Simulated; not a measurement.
# SrSn2As2: a trial structure relaxed

Aim: relax SrSn2As2 from this start, ThCr2Si2 type (I4/mmm, No. 139), and see where it ends.

Program: an electronic-structure code. Level of theory: DFT PBE, scalar-relativistic, plane waves, PAW. These are calculated values, not measurements.

## Step 1: Starting point

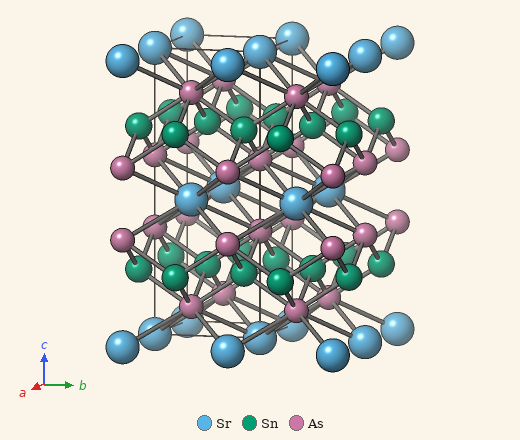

Start, viewed slightly off an axis; strontium blue, tin teal, arsenic pink. 2×2×1 cells are drawn. Atoms on the faces are drawn again on the opposite ones. The cell drawn here is the conventional one.

Structure file:

```cif
data_structure
_symmetry_space_group_name_H-M 'P 1'
_symmetry_Int_Tables_number 1
_cell_length_a 6.9857
_cell_length_b 6.9857
_cell_length_c 6.9857
_cell_angle_alpha 140.794
_cell_angle_beta 140.794
_cell_angle_gamma 56.650
_cell_volume 135.11
loop_
_atom_site_label
_atom_site_type_symbol
_atom_site_fract_x
_atom_site_fract_y
_atom_site_fract_z
_atom_site_occupancy
Sr1 Sr 0.00000 0.00000 0.00000 1
Sn1 Sn 0.25000 0.75000 0.50000 1
Sn2 Sn 0.75000 0.25000 0.50000 1
As1 As 0.62600 0.62600 0.00000 1
As2 As 0.37400 0.37400 0.00000 1
```

## Step 2: A first look at the start

File input.yaml:

```yaml
crystal:
  lattice:
    - [-2.3437098022, 2.3437098022, 6.1493375998]
    - [2.3437098022, -2.3437098022, 6.1493375998]
    - [2.3437098022, 2.3437098022, -6.1493375998]
  atoms:
    - { symbol: Sr, position: [0.0, 0.0, 0.0] }
    - { symbol: Sn, position: [0.25, 0.75, 0.5] }
    - { symbol: Sn, position: [0.75, 0.25, 0.5] }
    - { symbol: As, position: [0.626, 0.626, 0.0] }
    - { symbol: As, position: [0.374, 0.374, 0.0] }
basis:
  ecutwfc: 420
kpoints:
  mp_grid: { grid: [6, 6, 6] }
hamiltonian:
  xc: pbe
scf:
  occupations: { method: gaussian, width: 0.1 }
  lower_state_search: "off"
output:
  forces: true
  stress: true
  eigenvalues: true
```

On the command line:

```sh
> dft run input.yaml --threads 1 --pin off --max-ram 2560MiB --backend cpu --events-out ev --progress --plain --runs-dir out
```

Log, cut to the lines that bear on the results:

```text
Warning: RAYON_NUM_THREADS=1 ignored (pool sized by the plan → 1); use --threads N
[...]
Pseudopotentials: kind: paw
Pseudopotential: Sr, paw, valence charge 10, recommended cutoff 420 eV (normal), Sr.paw
Pseudopotential: Sn, paw, valence charge 14, recommended cutoff 420 eV (normal), Sn.paw
Pseudopotential: As, paw, valence charge 15, recommended cutoff 420 eV (normal), As.paw
Functional definition: PBE
[...]
Crystal: 5 atoms, lattice volume = 135.113 Å³
Basis set: ecut = 420 eV, 2637 PW (Γ), FFT grids on a1+a3, a2+a3, a3, exchange–correlation on 64×64×96 points (8 copies of the dense FFT grid, shifted against one another)
Bands: 41, of which v1, the nominal top of the filled ones, is band 34 counted from 1 (33 counted from 0)
[...]
SCF converged after 7 iterations
Free energy (F): -25305.503031 eV
[...]
E sigma→0 (E₀):  -25305.496023 eV
Entropy (-TS):   -0.014016 eV (-2.803 meV/atom)
Fermi energy:    10.475444 eV
[...]
--- Forces (eV/Å), atoms counted from 1 ---
  atom   1  Sr     0.00000000    -0.00000000     0.00000000
  atom   2  Sn    -0.00000000    -0.00000000     0.00000000
  atom   3  Sn     0.00000000    -0.00000000     0.00000000
  atom   4  As     0.00000000     0.00000000    -1.11102527
  atom   5  As     0.00000000    -0.00000000     1.11102527
[...]
--- Stress (GPa, compression-positive) ---
        6.818472       0.000000       0.000000
        0.000000       6.818472       0.000000
        0.000000       0.000000       4.481226
  P = ⅓ Tr σ = 6.0394 GPa (60.394 kbar)
--- Band table (eV; the first three rows and the last of 30) ---
[...]
```

Wall time 10 s (1 thread of Arm Neoverse V2, shared host); peak memory 0.44 GiB.

Read-out: pressure 6.0 GPa, largest force 1.11 eV/Å, gap on this mesh none (metal). Stress or forces are large, so a loose relaxation on a coarse mesh comes first.

[end of part 1 of 3]
